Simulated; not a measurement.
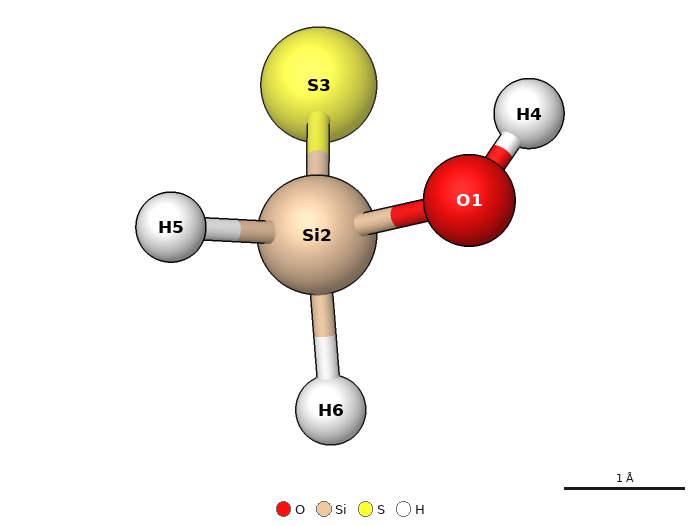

Numbered structure. State: charge −1, singlet. The geometry was computed by an optimisation with PBE0-D4/def2-TZVPD. No frequency run is at hand to confirm it as a minimum.

> Describe the coordination of atom 2.

Si2 has 4 neighbours (O1 at 1.69, S3 at 2.04, H5 at 1.51, H6 at 1.51 Å); the arrangement is tetrahedral.

> Describe the coordination of atom 1.

O1 has 2 neighbours (Si2 at 1.69, H4 at 0.96 Å); the arrangement is bent.

The PBE0-D4/def2-TZVPD run behind this (6 atoms in its input) took 19 s (wall time) on 2 threads of Arm Neoverse V2. The host was shared with other jobs. The program was a development build.
